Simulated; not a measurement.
**GaH3O2···CF3 (doublet): density, localisation and related maps**

Input

```
crystal:
  periodic: [false, false, false]
  atoms:
    - { symbol: Ga, position_ang: [0.0, 0.0, 0.0] }
    - { symbol: H, position_ang: [0.0, 0.0, 1.82] }
    - { symbol: O, position_ang: [1.5501, 0.0, -0.895] }
    - { symbol: H, position_ang: [1.85, -0.9519, -1.0499] }
    - { symbol: O, position_ang: [-1.5501, 0.0, -0.895] }
    - { symbol: H, position_ang: [-2.0598, -0.8467, -0.6865] }
    - { symbol: C, position_ang: [0.0, 0.0, 3.23] }
    - { symbol: F, position_ang: [-0.6774, -1.055, 3.674] }
    - { symbol: F, position_ang: [1.2523, -0.0592, 3.674] }
    - { symbol: F, position_ang: [-0.5749, 1.1141, 3.674] }
magnetization:
  spin_polarized: true
  initial_magnetization: 1
basis:
  gaussian: { orbitals: def2-SVP }
hamiltonian:
  xc: pbe
relax:
  f_tol: 0.15
  max_steps: 25
  restrain:
    - { distance: [1, 6], at: 2.31, k: 30.0 }
    - { distance: [0, 1], at: 1.57, k: 30.0 }
output:
  orbitals: {}
```

Launched as:

```sh
dft run input.yaml --threads 4 --pin off --max-ram 5120MiB --backend cpu --events-out ev --progress --plain --runs-dir out
```

The fields are those of the run's last geometry, not of the input's.

Level of theory: UKS PBE/def2-SVP.

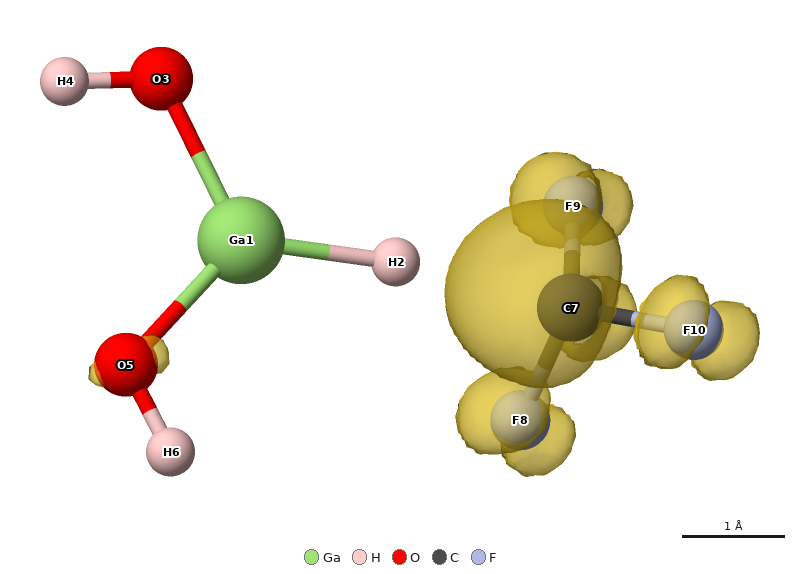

Figure 1. Isosurfaces of the spin density (α minus β) at +0.04 (yellow) and −0.04 e/Å³ (cyan), seen at a tilt.

Which atoms carry the spin?

The unpaired spin (1 electron) lies mostly on C7 (about 0.6), F9 (about 0.1), F10 (about 0.1) and F8 (about 0.1), in electrons by Hirshfeld's partition. Only one sign reaches the isovalue.

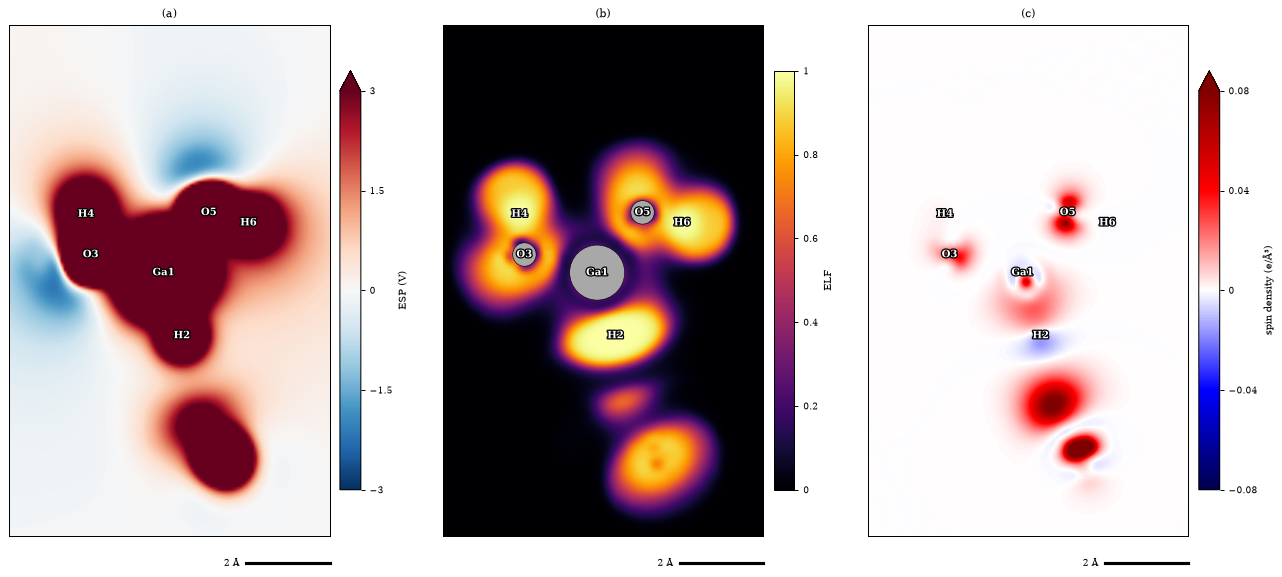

Figure 2. (a) molecular electrostatic potential; (b) ELF; (c) spin density on the plane of atoms Ga1, O5 and H6. Grey discs cover the atomic cores in the ELF map.

Read the bonding off the picture.

The plane passes through Ga, H and O nuclei. Ga–O (1.80 Å): the ELF peaks at about 0.85 in the valence shell of O, 0.6 Å from its nucleus, and is about 0.25 at the midpoint. O–H (0.97 Å): the ELF climbs to about 1 towards the hydrogen, as it does in any bond to H (a covalent bond by its length). Ga–H (1.57 Å): the ELF climbs to about 1 towards the hydrogen. The ELF also peaks beside F10, O3 and O5, away from the bonds: non-bonding electrons, paired or unpaired.

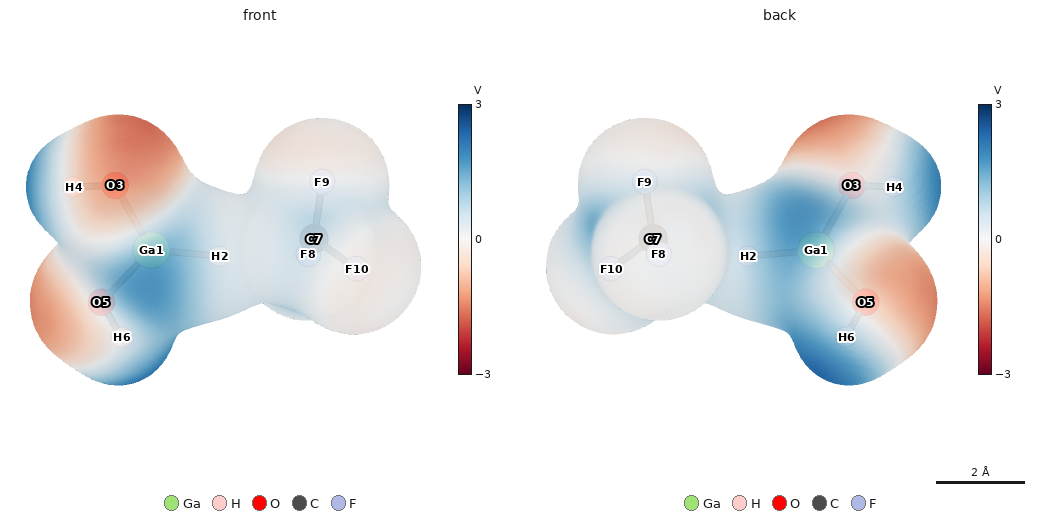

Figure 3. The molecular electrostatic potential painted on the density surface at 0.002 e/bohr³, seen from the front and from behind; red is negative and blue positive.

Where is the surface potential most negative and most positive?

The most negative region (about −1.6 V, or −37 kcal/mol for a unit charge) lies over O3, the most positive (about +2.2 V, or +51 kcal/mol for a unit charge) over H6. O3 is a likely acceptor of a hydrogen bond.

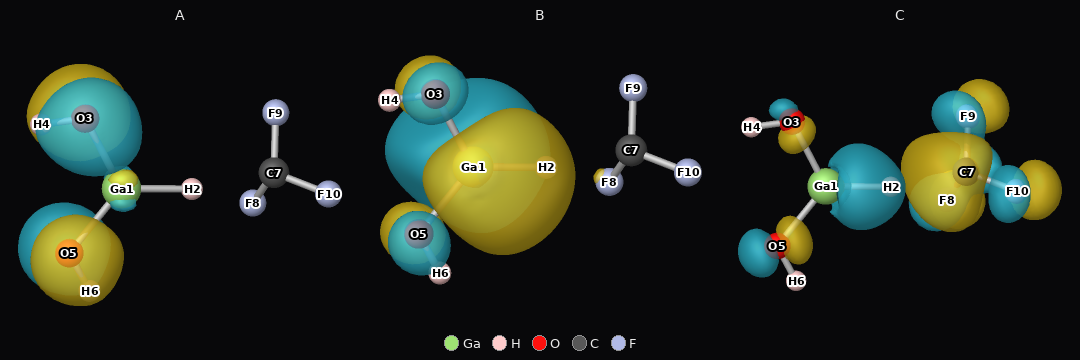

Figure 4. Three frontier orbitals at ±0.08 Å⁻³ᐟ² (yellow and cyan are the two phases), in no order.

Which picture is the HOMO−1, the HOMO and the LUMO? All are α orbitals.

A is the HOMO−1 (α) (−6.69 eV). Its weight (Hirshfeld) is mainly on O3 (about 50 %), O5 (about 35 %) and Ga1 (about 5 %); largely a combination of lone pairs on O3 and O5. C is the HOMO (α) (−5.57 eV). Its weight (Hirshfeld) is mainly on C7 (about 45 %), F9 (about 10 %), F10 (about 10 %), F8 (about 10 %) and Ga1 (about 5 %). B is the LUMO (α) (−1.24 eV). Its weight (Hirshfeld) is mainly on Ga1 (about 70 %), O5 (about 10 %) and O3 (about 10 %).

What is the gap between the highest occupied and lowest empty α orbitals?

4.33 eV between the orbital energies.

Cost: the PBE/def2-SVP relaxation behind this (10 atoms in its input) needed 34 s of wall time on 4 threads of Arm Neoverse V1, with a peak memory of 0.21 GiB. The host was shared, so the time is rough. The program was a development build.
